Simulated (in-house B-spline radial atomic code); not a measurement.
System: the uranium ion U⁸⁵⁺, configuration [He] 2s2 2p3 (high spin). The calculation used an in-house B-spline radial code at this level: non-relativistic PBE0, spin-polarised, spherical density, exact exchange averaged over the configuration, point nucleus, basis-set limit.

```
Z = 92
electrons = 7.0
configuration = [He] 2s2 2p3
hamiltonian = nr
method = pbe0
spin_polarised = True
exact_exchange = averaged over the configuration
```

The run was one of a batch (task.json lists them), launched with:
```bash
python run_scf.py task.json out
```

Wanted: the number of electrons inside radius r (solid) and the radial density 4πr²ρ (dashed).

The count levels off at 7 electrons. Half of them lie within 0.0455 bohr, 90 % within 0.0888 bohr and 99 % within 0.131 bohr. The radial density has a minimum at 0.029 bohr, where the count stands at 2.3; this parts the shells that the density resolves.

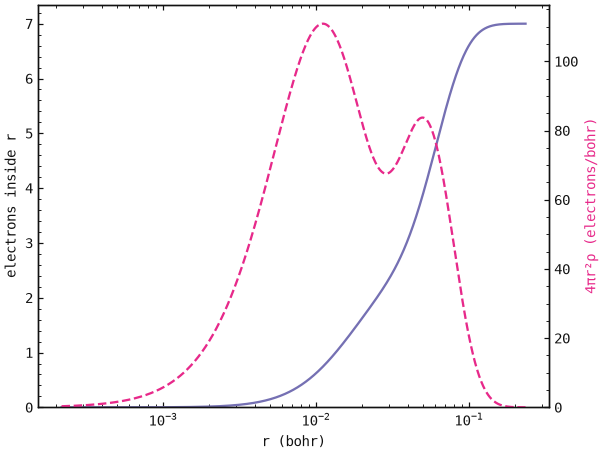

Time and hardware: the calculation behind this took 0.31 s on one thread (processor not recorded).
